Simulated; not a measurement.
# Sb: one candidate structure, part 2 of 2

Aim: relax Sb from this start, alpha-boron type (R-3m, No. 166), and see where it ends.

DFT r2SCAN, scalar-relativistic, plane waves, PAW.

## Step 4: Relaxing cell and atoms

Input file input.yaml:

```yaml
crystal:
  lattice:
    - [4.7007615248, 2.7139859317, 5.3977060258]
    - [-4.7007615248, 2.7139859317, 5.3977060258]
    - [0.0, -5.4279718635, 5.3977060258]
  atoms:
    - { symbol: Sb, position: [0.0358211016, 0.6566028427, 0.0358211016] }
    - { symbol: Sb, position: [0.0358211016, 0.0358211016, 0.6566028427] }
    - { symbol: Sb, position: [0.6566028427, 0.0358211016, 0.0358211016] }
    - { symbol: Sb, position: [0.9641788984, 0.3433971573, 0.9641788984] }
    - { symbol: Sb, position: [0.3433971573, 0.9641788984, 0.9641788984] }
    - { symbol: Sb, position: [0.9641788984, 0.9641788984, 0.3433971573] }
    - { symbol: Sb, position: [0.2866852724, 0.6086760479, 0.2866852724] }
    - { symbol: Sb, position: [0.2866852724, 0.2866852724, 0.6086760479] }
    - { symbol: Sb, position: [0.6086760479, 0.2866852724, 0.2866852724] }
    - { symbol: Sb, position: [0.7133147276, 0.3913239521, 0.7133147276] }
    - { symbol: Sb, position: [0.3913239521, 0.7133147276, 0.7133147276] }
    - { symbol: Sb, position: [0.7133147276, 0.7133147276, 0.3913239521] }
basis:
  ecutwfc: 500
kpoints:
  mp_grid: { grid: [6, 6, 6] }
hamiltonian:
  xc: r2scan
scf:
  occupations: { method: gaussian, width: 0.1 }
output:
  forces: true
  stress: true
  eigenvalues: true
relax:
  adjacent_minimum: "off"
  f_tol: 0.01
  max_steps: 80
  cell: { stress_tol: 0.05 }
```

Standard output:

```text
Warning: RAYON_NUM_THREADS=4 ignored (pool sized by the plan → 4); use --threads N
Engine: dft, x86_64-unknown-linux-gnu
Pseudopotentials: kind: paw
Pseudopotential: Sb, paw, valence charge 15, recommended cutoff 500 eV (meta_gga), Sb.paw
Functional definition: r2SCAN
  parameter k0 = 0.174
  parameter k1 = 0.065
  parameter a1 = 4.9479
  exchange = r2scan_x(k0 = k0, k1 = k1, a1 = a1)
  correlation = r2scan_c
Crystal: 12 atoms, lattice volume = 413.177 Å³
Basis set: ecut = 500 eV, 10411 PW (Γ), exchange–correlation on 240×240×240 points (64 copies of the dense FFT grid, shifted against one another)
Bands: 108, of which v1, the nominal top of the filled ones, is band 90 counted from 1 (89 counted from 0)
Symmetry: 12 space group operations
Space group: R-3m (ITA 166), of the structure as read, at distance tolerance 7.4e-5 Å
k-points: 32 of 216
Non-local potential: Sb, projectors of the file, l = 0: 2, l = 1: 2, l = 2: 2, l = 3: 2
PAW form: soft (Blöchl's): semilocal exchange-correlation on the pseudo side does not see the compensation charge
PAW frozen core: Sb, regenerated for the run's functional (the file was generated under x = pbe(κ = 0.804, μ = 0.2195149727645171), c = pbe(β = 0.06672455060314922))
PAW one-centre angular grid: Sb, 590 points (default); XC on 160 Gauss nodes
Initial density: superposition of atomic densities (neutral atoms: chi_scale 0, normalization atom), corrected by the library's trained network
Initial wavefunctions: pseudopotential atomic-orbital guess
Functional: x = r2scan, c = r2scan; τ floored in thin density (d = 2e-4 eV/Å³)
SCF iter   1: F=—  HF=-77985.584037 eV  |F-HF|=—  |Δ(HF+E_count)|=         —  Δρ=4.69e-3  dr2=4.34e-2  dr2_τ=7.47e-3  ethr=1.77e-3  ⟨swp⟩=6.6  Hψ=13413  notcnv=0  defer=26
preconditioner: auto → LDOS  [metal: Δε(μ)=0.027 eV  Ē_g=7.884 eV  σ=0.100 eV  W_gap=0.15  n_scr=94 (ndim 8)  ℏωp=14.2 eV  f_vac=0.078  D(μ)=6.67/eV (n_scr^D=26)  β→1.0]
SCF iter   2: F=—  HF=-77985.660309 eV  |F-HF|=—  |Δ(HF+E_count)|=   7.63e-2  Δρ=1.37e-3  dr2=7.92e-3  dr2_τ=1.74e-4  ethr=2.41e-5  ⟨swp⟩=2.0  Hψ=7098  notcnv=0  defer=279
SCF iter   3: F=—  HF=-77985.659043 eV  |F-HF|=—  |Δ(HF+E_count)|=   1.27e-3  Δρ=6.31e-4  dr2=1.81e-3  dr2_τ=4.99e-5  ethr=4.40e-6  ⟨swp⟩=2.0  Hψ=6020  notcnv=0  defer=279
SCF iter   4: F=—  HF=-77985.659021 eV  |F-HF|=—  |Δ(HF+E_count)|=   2.22e-5  Δρ=2.40e-4  dr2=1.82e-4  dr2_τ=7.22e-6  ethr=1.01e-6  ⟨swp⟩=2.0  Hψ=6017  notcnv=0  defer=279
SCF iter   5: F=—  HF=-77985.658995 eV  |F-HF|=—  |Δ(HF+E_count)|=   2.52e-5  Δρ=5.63e-5  dr2=1.84e-5  dr2_τ=7.29e-7  ethr=1.01e-7  ⟨swp⟩=2.0  Hψ=6021  notcnv=0  defer=279
SCF iter   6: F=—  HF=-77985.659118 eV  |F-HF|=—  |Δ(HF+E_count)|=   1.23e-4  Δρ=1.48e-5  dr2=1.18e-6  dr2_τ=3.22e-8  ethr=1.02e-8  ⟨swp⟩=2.0  Hψ=6030  notcnv=0  defer=279
SCF iter   7: F=-77985.659119 eV  HF=-77985.659119 eV  |F-HF|=1.07e-8  |Δ(HF+E_count)|=   4.32e-7  Δρ=4.51e-6  dr2=9.02e-8  dr2_τ=5.52e-9  ethr=5.56e-11  ⟨swp⟩=10.7  Hψ=20066  notcnv=0
SCF 1 converged in 7 iterations: F = -77985.659119 eV  dr2 = 9.02e-8
relax step   1: F+E_penalty+E_count = -77985.65911888 eV  Δ(F+E_penalty+E_count) = +0.000e0 eV  max|allowed force component| = 1.607e-1 eV/Å  Δτ_max = 0.0000 Å  P = -0.039 GPa  Ω = 413.177 Å³  (7 SCF iters, dr2 threshold 1.00e-7 eV, accepted)
[... 14 lines left out ...]
relax step   2: F+E_penalty+E_count = -77985.69147086 eV  Δ(F+E_penalty+E_count) = -3.235e-2 eV  max|allowed force component| = 4.396e-2 eV/Å  Δτ_max = 0.0373 Å  P = +0.024 GPa  Ω = 411.203 Å³  energy of the carried Pulay correction = +8.430e-5 eV  (7 SCF iters, dr2 threshold 1.20e-6 eV, accepted)
[... 12 lines left out ...]
relax step   3: F+E_penalty+E_count = -77985.69594611 eV  Δ(F+E_penalty+E_count) = -4.475e-3 eV  max|allowed force component| = 2.442e-2 eV/Å  Δτ_max = 0.0280 Å  P = -0.010 GPa  Ω = 411.079 Å³  energy of the carried Pulay correction = +8.959e-5 eV  (7 SCF iters, dr2 threshold 2.21e-7 eV, accepted)
[... 11 lines left out ...]
relax step   4: F+E_penalty+E_count = -77985.69749853 eV  Δ(F+E_penalty+E_count) = -1.552e-3 eV  max|allowed force component| = 9.812e-3 eV/Å  Δτ_max = 0.0102 Å  P = -0.008 GPa  Ω = 411.075 Å³  energy of the carried Pulay correction = +8.978e-5 eV  (7 SCF iters, dr2 threshold 3.73e-8 eV, accepted)
[... 9 lines left out ...]
relax step   5: F+E_penalty+E_count = -77985.69743050 eV  Δ(F+E_penalty+E_count) = +6.803e-5 eV  max|allowed force component| = 9.830e-3 eV/Å  Δτ_max = 0.0000 Å  P = -0.009 GPa  Ω = 411.075 Å³  stress off target by 1.94e-2 GPa  SCF on the basis re-selected at this cell (its energy is not comparable with the rows above)  (4 SCF iters)
basis re-selected at this cell: Δ(F+E_penalty+E_count) = +6.803e-5 eV, ΔP = -0.000 GPa vs the last step (what re-selecting the basis moved, of the pressure what is left beyond the Pulay correction that the steps carried, after the strain that the cell walked since its last selection, with what the two solves' SCF thresholds leave and, on support functions, any second-order correction that the steps lacked; it is no measure of the basis error at this ecutwfc). This SCF's stress stands 1.94e-2 GPa from its target on what of the cell is left free (relax.cell.stress_tol is 5.00e-2 GPa) and its largest allowed force component is 9.83e-3 eV/Å (relax.f_tol is 1.00e-2 eV/Å): within both
SCF converged after 4 iterations
Free energy (F): -77985.697430 eV
Harris-Foulkes:  -77985.697430 eV  (|F-HF|=5.82e-11)
Internal energy: -77985.663888 eV  (E = F + TS)
E sigma→0 (E₀):  -77985.680659 eV
Entropy (-TS):   -0.033543 eV (-2.795 meV/atom)
Fermi energy:    8.068155 eV
--- Per-component energies (eV) ---
  E_band       = -2460.543553
  E_kinetic    = 2466.588055
  E_local      = -21539.263227  (includes V_loc(G=0)·N_el)
  E_nonlocal   = 4351.594506
  E_hartree    = 9736.880009
  E_xc         = -1521.886460
  E_vxc        = -1226.050268  (∫ρ·V_xc dr)
  E_paw        = -55217.605043  (= ΣΔE_a)
  E_vpaw       = -6071.172392  (= ΣTr[D̂ρ^β])
  E_aug_tail   = -0.000008  (compensation charges beyond the density's cutoff)
  E_vtau       = 83.999266  (kinetic-family band-sum trace: ∫τ·v_τ [+ j·A + Jᵃ·Aᵃ] dr)
  E_ewald      = -16268.044163
  E_core_change = 6.072444  (= ΣΔE_core)
  E_smearing   = -0.033543  (= −TS)
  E_closure    = 0.000000  (closes the sum)
  Σ components = -77985.697430   (vs F -77985.697430, Δ=0.00e0)
--- Forces (eV/Å), atoms counted from 1 ---
  atom   1  Sb     0.00851343    -0.00491523    -0.00362013
  atom   2  Sb     0.00000000     0.00983046    -0.00362013
  atom   3  Sb    -0.00851343    -0.00491523    -0.00362013
  atom   4  Sb    -0.00851343     0.00491523     0.00362013
  atom   5  Sb     0.00851343     0.00491523     0.00362013
  atom   6  Sb    -0.00000000    -0.00983046     0.00362013
  atom   7  Sb    -0.00263015     0.00151852    -0.00271111
  atom   8  Sb    -0.00000000    -0.00303703    -0.00271111
  atom   9  Sb     0.00263015     0.00151852    -0.00271111
  atom  10  Sb     0.00263015    -0.00151852     0.00271111
  atom  11  Sb    -0.00263015    -0.00151852     0.00271111
  atom  12  Sb     0.00000000     0.00303703     0.00271111
  max |Σ_I F_I| component: 2.15e-17 eV/Å
--- Stress (GPa, compression-positive) ---
       -0.003373       0.000000      -0.000000
        0.000000      -0.003373       0.000000
       -0.000000       0.000000      -0.019353
  P = ⅓ Tr σ = -0.0087 GPa (-0.087 kbar)
--- Band table (eV; the first three rows and the last of 32) ---
  k-point 0: bands = ["-22.0348", "-22.0260", "-22.0260", "-21.9822", "-21.9791", "-21.9773", "-21.9773", "-21.9515", "-21.9449", "-21.9449", "-21.9405", "-21.9405", "-21.9308", "-21.9296", "-21.9294", "-21.9294", "-21.9156", "-21.9156", "-21.9004", "-21.9004", "-21.8942", "-21.8924", "-21.8924", "-21.8786", "-21.8773", "-21.8759", "-21.8759", "-21.8730", "-21.8554", "-21.8537", "-21.8537", "-21.8530", "-21.8530", "-21.8498", "-21.8345", "-21.8345", "-21.8233", "-21.8147", "-21.8107", "-21.8107", "-21.8029", "-21.8029", "-21.7990", "-21.7990", "-21.7956", "-21.7956", "-21.7906", "-21.7885", "-21.7862", "-21.7862", "-21.7862", "-21.7846", "-21.7846", "-21.7837", "-21.7744", "-21.7744", "-21.7689", "-21.7689", "-21.7585", "-21.7580", "-4.6905", "-2.5792", "-2.5792", "-2.3341", "-2.2203", "-2.2203", "-2.0159", "-0.7736", "-0.7736", "-0.6029", "0.7870", "0.7870", "2.5436", "4.1044", "4.1880", "4.7525", "4.7525", "4.7852", "5.5119", "5.5119", "5.5648", "5.8581", "5.9931", "5.9931", "6.2260", "6.2260", "6.6661", "6.6661", "7.9482", "7.9482", "8.1543", "8.3139", "8.3139", "8.6359", "9.2207", "9.2288", "9.2288", "10.3737", "10.3737", "11.7871", "11.8849", "11.8849", "12.0736", "12.3577", "12.7472", "12.7472", "12.7692", "13.4349"]
[... 3 lines left out ...]
--- Relaxed structure (4 steps of the walk, 4 accepted, 1 SCFs on fresh bases) ---
  F+E_penalty+E_count = -77985.69743050 eV   max|allowed force component| = 9.830e-3 eV/Å   (the final SCF, on the basis selected at the relaxed cell)
  cell:  # Å, volume = 411.0749 Å³
    - [4.665017819056373, 2.6933492935897605, 5.452852249026923]
    - [-4.665017819056373, 2.6933492935897605, 5.452852249026923]
    - [-1.3790434535898176e-33, -5.386698587230032, 5.452852249001973]
  atoms:
    - { symbol: Sb, position: [0.037448713642189074, 0.6571064035906404, 0.037448713642189074] }
    - { symbol: Sb, position: [0.03744871364218916, 0.03744871364218916, 0.6571064035906407] }
    - { symbol: Sb, position: [0.6571064035906404, 0.037448713642189074, 0.037448713642189074] }
    - { symbol: Sb, position: [0.962551286357811, 0.3428935964093595, 0.962551286357811] }
    - { symbol: Sb, position: [0.3428935964093595, 0.962551286357811, 0.962551286357811] }
    - { symbol: Sb, position: [0.9625512863578107, 0.9625512863578107, 0.3428935964093595] }
    - { symbol: Sb, position: [0.2870541221358325, 0.6156646154045673, 0.2870541221358325] }
    - { symbol: Sb, position: [0.2870541221358325, 0.2870541221358325, 0.6156646154045673] }
    - { symbol: Sb, position: [0.6156646154045673, 0.2870541221358325, 0.2870541221358325] }
    - { symbol: Sb, position: [0.7129458778641675, 0.38433538459543254, 0.7129458778641675] }
    - { symbol: Sb, position: [0.38433538459543254, 0.7129458778641675, 0.7129458778641675] }
    - { symbol: Sb, position: [0.7129458778641673, 0.7129458778641673, 0.38433538459543237] }
```

It took 3.7 min on 4 threads of an x86-64 CPU, shared host; peak memory 3 GiB.

The steps of the relaxation:

| step | energy from step 1 (eV/cell) | largest force component (eV/Å) | pressure (GPa) | volume (Å³) |
| --- | --- | --- | --- | --- |
| 1 | 0.0000 | 0.1607 | -0.04 | 413.18 |
| 2 | -0.0324 | 0.0440 | 0.02 | 411.20 |
| 3 | -0.0368 | 0.0244 | -0.01 | 411.08 |
| 4 | -0.0384 | 0.0098 | -0.01 | 411.07 |
| 5 | -0.0383 | 0.0098 | -0.01 | 411.07 |

Step 1 is the start. Step 5 repeats the geometry before it on a plane-wave basis chosen anew for that cell, so its energy need not be comparable with the rows above.

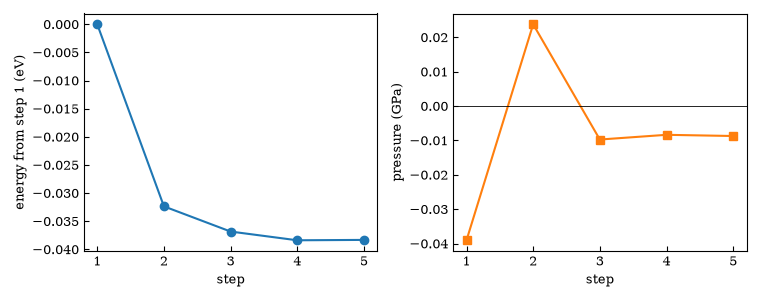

Energy and pressure along the relaxation.

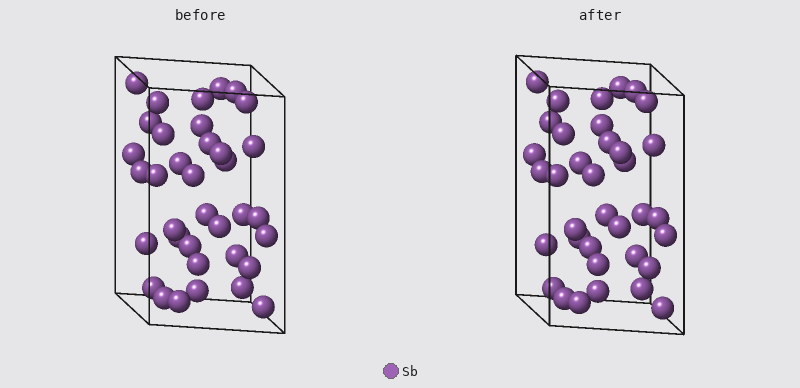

Before and after, at one scale.

Lengths and angles in the start's conventional setting:

|  | before | after | change |
| --- | --- | --- | --- |
| a (Å) | 9.402 | 9.330 | -0.8 % |
| b (Å) | 9.402 | 9.330 | -0.8 % |
| c (Å) | 16.193 | 16.359 | +1.0 % |
| volume (Å³/atom) | 34.43 | 34.26 | -0.5 % |
| shortest distance (Å) | 2.791 | 2.840 | +1.7 % |
| space group (0.01 Å) | R-3m | R-3m | same |

Forces and stress were held to the start's 12 operations: a distortion of lower symmetry was not tested.

## Step 5: Results

What follows sums up all 2 parts. Changes of volume or cell count from the first structure of part 1.

```
           quantity                                                                        value
cell (conventional)  a = 9.330 Å, b = 9.330 Å, c = 16.359 Å, α = 90.00°, β = 90.00°, γ = 120.00°
        space group                                                               R-3m (No. 166)
             volume                                                                34.26 Å³/atom
    gap on the mesh                                                                 none (metal)
```

**Reading.** The space group stayed R-3m, and from the first guess the volume went from 31.83 to 34.26 Å³/atom. The runs treat Sb without spin-orbit coupling.
